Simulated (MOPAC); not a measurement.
# Run report: BH5S, geometry relaxation (part 1 of 2)

BH5S, computed with PM6-D3, closed shell, dispersion D3 (MOPAC 23.2.5).

The atoms were displaced at random from an optimised geometry.

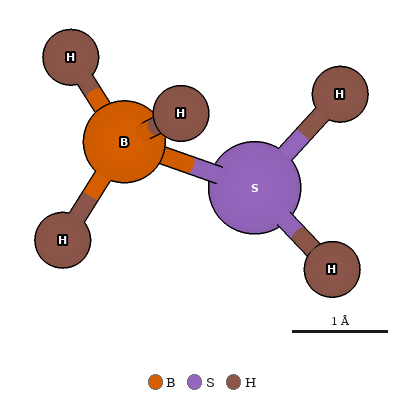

Fig. 1: The input geometry (ball-and-stick view, seen at a tilt).

### Results in brief

- outcome: converged
- total energy: −10.943707 hartree
- dispersion energy: −0.001033 hartree
- heat of formation: −5.68 kcal/mol
- basis functions: 18
- largest force: 0.000 eV/Å
- HOMO: −9.92 eV
- LUMO: 0.15 eV
- dipole moment: 4.49 D
- hardware: 1 thread of Arm Neoverse N1, 54 GiB of memory available, shared host
- peak memory: 0.086 GiB

### Remarks

MOPAC's energies along a path are heats of formation.

### Input file (bh5s.mop)
```
CYCLES=300 EF GNORM=0.01 PRECISE DISP BONDS PM6-D3 AUX(PRECISION=9) THREADS=1
BH5S charge 0

B     -0.530262    -0.449561    -0.501922
S      0.557740     0.973493     0.295769
H     -1.625270     0.044965    -0.440286
H     -0.334092    -1.457503     0.173150
H     -0.073277    -0.486304    -1.635781
H      0.302286     0.890195     1.605583
H      1.782825     0.422205     0.457185
```

Launched with:
```bash
mopac bh5s.mop
```

### Log
```
MOPAC v23.2.5
PM6-D3 CALCULATION RESULTS

 *  PM6-D3     - CORRECT DISPERSION USING D3 METHOD
 *  PRECISE    - TIGHTER CRITERIA TO BE USED
 *  EF         - USE EF ROUTINE FOR MINIMUM SEARCH
 *  THREADS=1  - MULTI-THREADING NOT USED
 *  CYCLES=    - DO A MAXIMUM OF 300 STEPS
 *  GNORM      - EXIT WHEN GRADIENT NORM DROPS BELOW 0.010
 *  AUX        - OUTPUT AUXILIARY INFORMATION
 *  DISP       - PRINT DISPERSION AND HYDROGEN BOND ENERGIES
 *  BONDS      - FINAL BOND-ORDER MATRIX TO BE PRINTED
CYCLES=300 EF GNORM=0.01 PRECISE DISP BONDS PM6-D3 AUX(PRECISION=9) THREADS=1
 BH5S charge 0

   ATOM   CHEMICAL          X               Y               Z
  NUMBER   SYMBOL      (ANGSTROMS)     (ANGSTROMS)     (ANGSTROMS)

     1       B         -0.53026200  *  -0.44956100  *  -0.50192200  *
     2       S          0.55774000  *   0.97349300  *   0.29576900  *
     3       H         -1.62527000  *   0.04496500  *  -0.44028600  *
     4       H         -0.33409200  *  -1.45750300  *   0.17315000  *
     5       H         -0.07327700  *  -0.48630400  *  -1.63578100  *
     6       H          0.30228600  *   0.89019500  *   1.60558300  *
     7       H          1.78282500  *   0.42220500  *   0.45718500  *

          CARTESIAN COORDINATES

    NO.       ATOM           X           Y           Z

     1         B         -0.5303     -0.4496     -0.5019
     2         S          0.5577      0.9735      0.2958
     3         H         -1.6253      0.0450     -0.4403
     4         H         -0.3341     -1.4575      0.1731
     5         H         -0.0733     -0.4863     -1.6358
     6         H          0.3023      0.8902      1.6056
     7         H          1.7828      0.4222      0.4572

           Empirical Formula: H5 B S  =     7 atoms

      MOLECULAR POINT GROUP   :   Cs

      RHF CALCULATION, NO. OF DOUBLY OCCUPIED LEVELS = 7

          Geometry optimization using EF

          DIAGONAL MATRIX USED AS START HESSIAN
```

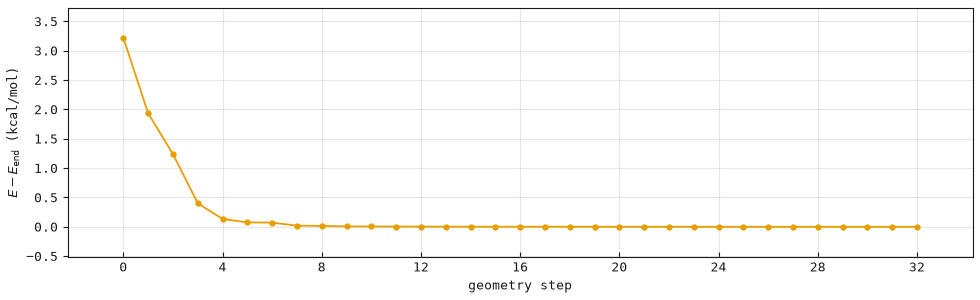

Fig. 2: Progress of the relaxation, step by step (steps are counted from 0).

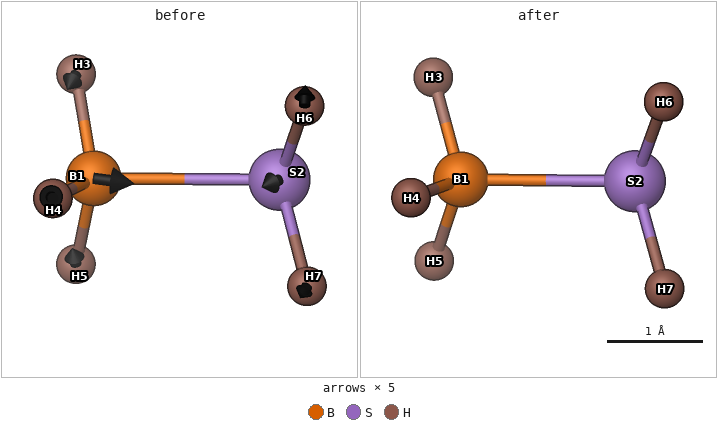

Fig. 3: Before (left) and after (right) the relaxation, at one scale (ball-and-stick view, seen at a tilt). The black arrows give the displacements, magnified 5 times. The largest move after the best rigid fit is that of B1, 0.088 Å. Largest moves by element: B 0.088 Å, H 0.064 Å, S 0.052 Å. Among the contacts that change: B1–S2 1.961 → 1.838 Å, B1–H4 1.229 → 1.195 Å, B1–H5 1.223 → 1.198 Å, S2–H7 1.353 → 1.341 Å. Among the angles that change: H3–B1–H4 117.0° → 111.3°, S2–B1–H3 100.7° → 106.3°, S2–B1–H4 106.5° → 111.2°. After 32 geometry steps the energy has fallen by 3.22 kcal/mol. The largest force component goes from 1.1 to under 0.0001 eV/Å. (Atoms are counted from 1 in the order of the input.)

```
 CYCLE:     1 TIME:   0.008 TIME LEFT:  2.00D  GRAD.:    47.915 HEAT: -2.460991
 CYCLE:     2 TIME:   0.004 TIME LEFT:  2.00D  GRAD.:    56.857 HEAT: -3.747754
 CYCLE:     3 TIME:   0.004 TIME LEFT:  2.00D  GRAD.:    48.134 HEAT: -4.442268
 CYCLE:     4 TIME:   0.004 TIME LEFT:  2.00D  GRAD.:    23.788 HEAT: -5.280722
 CYCLE:     5 TIME:   0.004 TIME LEFT:  2.00D  GRAD.:     8.309 HEAT: -5.547093
 CYCLE:     6 TIME:   0.000 TIME LEFT:  2.00D  GRAD.:     6.976 HEAT: -5.607010
 CYCLE:     7 TIME:   0.004 TIME LEFT:  2.00D  GRAD.:     9.811 HEAT: -5.610930
 CYCLE:     8 TIME:   0.004 TIME LEFT:  2.00D  GRAD.:     2.270 HEAT: -5.661611
 CYCLE:     9 TIME:   0.000 TIME LEFT:  2.00D  GRAD.:     1.712 HEAT: -5.666947
 CYCLE:    10 TIME:   0.004 TIME LEFT:  2.00D  GRAD.:     1.274 HEAT: -5.674451
 CYCLE:    11 TIME:   0.000 TIME LEFT:  2.00D  GRAD.:     0.651 HEAT: -5.676253
 CYCLE:    12 TIME:   0.004 TIME LEFT:  2.00D  GRAD.:     0.541 HEAT: -5.676937
 CYCLE:    13 TIME:   0.000 TIME LEFT:  2.00D  GRAD.:     0.801 HEAT: -5.678926
 CYCLE:    14 TIME:   0.004 TIME LEFT:  2.00D  GRAD.:     0.573 HEAT: -5.679629
 CYCLE:    15 TIME:   0.004 TIME LEFT:  2.00D  GRAD.:     0.395 HEAT: -5.680265
 CYCLE:    16 TIME:   0.000 TIME LEFT:  2.00D  GRAD.:     0.195 HEAT: -5.680445
 CYCLE:    17 TIME:   0.004 TIME LEFT:  2.00D  GRAD.:     0.160 HEAT: -5.680505
 CYCLE:    18 TIME:   0.000 TIME LEFT:  2.00D  GRAD.:     0.169 HEAT: -5.680609
 CYCLE:    19 TIME:   0.004 TIME LEFT:  2.00D  GRAD.:     0.177 HEAT: -5.680688
 CYCLE:    20 TIME:   0.000 TIME LEFT:  2.00D  GRAD.:     0.203 HEAT: -5.680812
 CYCLE:    21 TIME:   0.004 TIME LEFT:  2.00D  GRAD.:     0.194 HEAT: -5.680874
 CYCLE:    22 TIME:   0.000 TIME LEFT:  2.00D  GRAD.:     0.316 HEAT: -5.681073
 CYCLE:    23 TIME:   0.004 TIME LEFT:  2.00D  GRAD.:     0.270 HEAT: -5.681178
 CYCLE:    24 TIME:   0.000 TIME LEFT:  2.00D  GRAD.:     0.580 HEAT: -5.681025
 CYCLE:    25 TIME:   0.004 TIME LEFT:  2.00D  GRAD.:     0.159 HEAT: -5.681764
 CYCLE:    26 TIME:   0.000 TIME LEFT:  2.00D  GRAD.:     0.155 HEAT: -5.681808
 CYCLE:    27 TIME:   0.004 TIME LEFT:  2.00D  GRAD.:     0.157 HEAT: -5.682116
 CYCLE:    28 TIME:   0.004 TIME LEFT:  2.00D  GRAD.:     0.058 HEAT: -5.682140
 CYCLE:    29 TIME:   0.000 TIME LEFT:  2.00D  GRAD.:     0.048 HEAT: -5.682148
 CYCLE:    30 TIME:   0.004 TIME LEFT:  2.00D  GRAD.:     0.040 HEAT: -5.682151
 CYCLE:    31 TIME:   0.000 TIME LEFT:  2.00D  GRAD.:     0.021 HEAT: -5.682153
 CYCLE:    32 TIME:   0.004 TIME LEFT:  2.00D  GRAD.:     0.011 HEAT: -5.682153
 CYCLE:    33 TIME:   0.000 TIME LEFT:  2.00D  GRAD.:     0.003 HEAT: -5.682154

     GRADIENT =  0.00298 IS LESS THAN CUTOFF =  0.01000

 -------------------------------------------------------------------------------
 CYCLES=300 EF GNORM=0.01 PRECISE DISP BONDS PM6-D3 AUX(PRECISION=9) THREADS=1
 BH5S charge 0

     GEOMETRY OPTIMISED USING EIGENVECTOR FOLLOWING (EF).
     SCF FIELD WAS ACHIEVED

                              PM6-D3 CALCULATION

          FINAL HEAT OF FORMATION =         -5.68215 KCAL/MOL =     -23.77413 KJ/MOL

          TOTAL ENERGY            =      -6867.27996 KCAL/MOL = ELECTRONIC ENERGY + CORE-CORE REPULSION
          ENERGY OF ATOMS         =       6862.24625 KCAL/MOL
                              SUM =         -5.03371 KCAL/MOL
          DISPERSION ENERGY       =         -0.64844 KCAL/MOL
                              SUM =         -5.68215 KCAL/MOL = FINAL HEAT OF FORMATION

          TOTAL ENERGY            =       -297.79344 EV
          ELECTRONIC ENERGY       =       -760.98573 EV
          CORE-CORE REPULSION     =        463.19228 EV
          COSMO AREA              =         86.27 SQUARE ANGSTROMS
          COSMO VOLUME            =         69.23 CUBIC ANGSTROMS

          GRADIENT NORM           =          0.00298          =       0.00113 PER ATOM
          IONIZATION POTENTIAL    =          9.919819 EV
          HOMO LUMO ENERGIES (EV) =         -9.920  0.154
          NO. OF FILLED LEVELS    =          7
          MOLECULAR WEIGHT        =         47.9095         POINT GROUP:  Cs

          MOLECULAR DIMENSIONS (Angstroms)

            Atom       Atom       Distance
            H     7    H     3     3.52501
            H     6    H     5     3.27739
            S     2    H     4     2.07181

          SCF CALCULATIONS        =         36

          WALL-CLOCK TIME         =      0.090 SECONDS
          COMPUTATION TIME        =      0.091 SECONDS

   ATOM   CHEMICAL          X               Y               Z
  NUMBER   SYMBOL      (ANGSTROMS)     (ANGSTROMS)     (ANGSTROMS)

     1       B         -0.47874813  *  -0.39064585  *  -0.47027205  *
     2       S          0.54487683  *   0.93322803  *   0.29020943  *
     3       H         -1.61071751  *  -0.00028515  *  -0.44101577  *
     4       H         -0.35927960  *  -1.42240447  *   0.12160605  *
     5       H         -0.10812596  *  -0.49378514  *  -1.60455198  *
     6       H          0.25248683  *   0.93285229  *   1.59857671  *
     7       H          1.78195037  *   0.43132779  *   0.41293967  *

                             CARTESIAN COORDINATES

   1    B       -0.478748133    -0.390645852    -0.470272052
   2    S        0.544876830     0.933228034     0.290209428
   3    H       -1.610717509    -0.000285145    -0.441015769
   4    H       -0.359279596    -1.422404466     0.121606047
   5    H       -0.108125956    -0.493785143    -1.604551984
   6    H        0.252486831     0.932852287     1.598576712
   7    H        1.781950367     0.431327788     0.412939673

           Empirical Formula: H5 B S  =     7 atoms

      MOLECULAR POINT GROUP   :   Cs

                  EIGENVALUES
 -30.70280 -18.38967 -15.85408 -13.21294 -11.39257 -10.86534  -9.91982   0.15406
   0.23157   0.75882   2.01790   2.07049   2.22358   3.02259   3.24127   4.87777
   5.94719   5.99799

              NET ATOMIC CHARGES AND DIPOLE CONTRIBUTIONS

  ATOM NO.   TYPE          CHARGE      No. of ELECS.   s-Pop       p-Pop       d-Pop
    1          B          -0.922225        3.9222     1.12520     2.79702
    2          S           0.274188        5.7258     1.81007     3.71754     0.19820
    3          H           0.129667        0.8703     0.87033
    4          H           0.120999        0.8790     0.87900
    5          H           0.129661        0.8703     0.87034
    6          H           0.133855        0.8661     0.86614
    7          H           0.133854        0.8661     0.86615
 DIPOLE           X         Y         Z       TOTAL
 POINT-CHG.     2.867     2.702     2.555     4.696
 HYBRID        -0.036    -0.566     0.193     0.600
 SUM            2.831     2.136     2.748     4.487

          ATOMIC ORBITAL ELECTRON POPULATIONS

     Atom    s        px        py        pz      x^2-y^2     xz        z^2       yz        xy
    1  B   1.12520   0.93831   0.86288   0.99583
    2  S   1.81007   1.05755   1.56917   1.09082   0.05411   0.01223   0.09819   0.00654   0.02714
    3  H   0.87033
    4  H   0.87900
    5  H   0.87034
    6  H   0.86614
    7  H   0.86615

          BONDING CONTRIBUTION OF EACH M.O.

  0.9864  1.8818  2.0135  1.7282  1.7477  2.0652  1.1721 -1.3663 -0.4530 -1.0853
 -0.1500 -0.0942 -0.2092 -1.0095 -1.4983 -1.8762 -1.9245 -1.9284

            (VALENCIES)   BOND ORDERS

     1  B     (3.801)     4  H 0.969     3  H 0.954     5  H 0.954     2  S 0.901     6  H 0.012     7  H 0.012

     2  S     (2.878)     6  H 0.960     7  H 0.960     1  B 0.901     5  H 0.021     3  H 0.021     4  H 0.015

     3  H     (0.983)     1  B 0.954     2  S 0.021

     4  H     (0.985)     1  B 0.969     2  S 0.015

     5  H     (0.983)     1  B 0.954     2  S 0.021

     6  H     (0.982)     2  S 0.960     1  B 0.012

     7  H     (0.982)     2  S 0.960     1  B 0.012

 *                    *
 * JOB ENDED NORMALLY *
 *                    *

 TOTAL JOB TIME:             0.09 SECONDS

 == MOPAC DONE ==
```

### Trajectory as extended XYZ (Å, eV, eV/Å), 29 of the 33 frames kept, from step=0 to step=32
```
7
Properties=species:S:1:pos:R:3:forces:R:3 step=0 energy=-0.10672
B    -0.5303   -0.4496   -0.5019    0.9484   0.3646   0.2322
S     0.5577    0.9735    0.2958   -0.1669  -1.0879  -0.2628
H    -1.6253    0.0450   -0.4403    0.1644  -0.2806  -0.0276
H    -0.3341   -1.4575    0.1731   -0.2438   0.8018  -0.5818
H    -0.0733   -0.4863   -1.6358   -0.3606  -0.0930   0.6944
H     0.3023    0.8902    1.6056   -0.1951   0.1400   0.1700
H     1.7828    0.4222    0.4572   -0.1464   0.1551  -0.2245
7
Properties=species:S:1:pos:R:3:forces:R:3 step=1 energy=-0.16252
B    -0.5063   -0.4236   -0.4803   -0.1979   1.3250   0.7292
S     0.5473    0.9491    0.2814   -0.2181  -0.4691   0.8421
H    -1.6212    0.0338   -0.4535    0.1865  -0.2286   0.0163
H    -0.3395   -1.4170    0.1079   -0.0406  -0.6601   0.4665
H    -0.0794   -0.4883   -1.5541    0.2863  -0.1430  -1.1969
H     0.2949    0.9021    1.6264   -0.0280   0.1417  -0.6621
H     1.7783    0.4353    0.4436    0.0117   0.0341  -0.1952
7
Properties=species:S:1:pos:R:3:forces:R:3 step=2 energy=-0.19264
B    -0.4854   -0.3771   -0.4388    0.3233   0.0359  -1.5545
S     0.5352    0.9214    0.2834    0.2334   0.5027  -0.0804
H    -1.6140    0.0129   -0.4776   -0.0908  -0.0211   0.1147
H    -0.3409   -1.4110    0.0949   -0.0968  -0.5831   0.4201
H    -0.0759   -0.4981   -1.5941   -0.3327   0.1006   0.6967
H     0.2880    0.9167    1.5807   -0.1815   0.0817   0.5269
H     1.7757    0.4494    0.4189    0.1451  -0.1166  -0.1235
7
Properties=species:S:1:pos:R:3:forces:R:3 step=3 energy=-0.22899
B    -0.4869   -0.3770   -0.4627    0.2334  -0.6818   0.1035
S     0.5372    0.9255    0.2874    0.1446   0.3552  -0.0635
H    -1.6157    0.0103   -0.4664   -0.1020   0.0052   0.0393
H    -0.3423   -1.4287    0.1214   -0.1849   0.3623  -0.1503
H    -0.0807   -0.5004   -1.5799   -0.0472   0.0151  -0.1564
H     0.2872    0.9196    1.5913   -0.1498   0.0319   0.3232
H     1.7777    0.4457    0.4124    0.1059  -0.0880  -0.0958
7
Properties=species:S:1:pos:R:3:forces:R:3 step=5 energy=-0.24314
B    -0.4872   -0.3940   -0.4708    0.0456   0.1290   0.0261
S     0.5408    0.9347    0.2931    0.0150  -0.0257  -0.1259
H    -1.6177    0.0119   -0.4628    0.0999  -0.0778   0.0196
H    -0.3529   -1.4195    0.1256   -0.0763  -0.0323   0.0355
H    -0.0849   -0.5014   -1.5924   -0.0277   0.0033  -0.0606
H     0.2818    0.9239    1.6027   -0.0745   0.0054   0.1390
H     1.7804    0.4357    0.4000    0.0180  -0.0019  -0.0338
7
Properties=species:S:1:pos:R:3:forces:R:3 step=6 energy=-0.24331
B    -0.4799   -0.3857   -0.4719    0.0710  -0.2544  -0.0548
S     0.5388    0.9307    0.2948    0.0814   0.1246   0.0527
H    -1.6125    0.0016   -0.4611   -0.0082   0.0044  -0.0060
H    -0.3617   -1.4149    0.1371   -0.0506   0.1148  -0.1057
H    -0.0876   -0.5053   -1.6053   -0.0722   0.0407   0.1908
H     0.2748    0.9312    1.6125    0.0026  -0.0433  -0.0994
H     1.7815    0.4330    0.3837   -0.0240   0.0132   0.0224
```
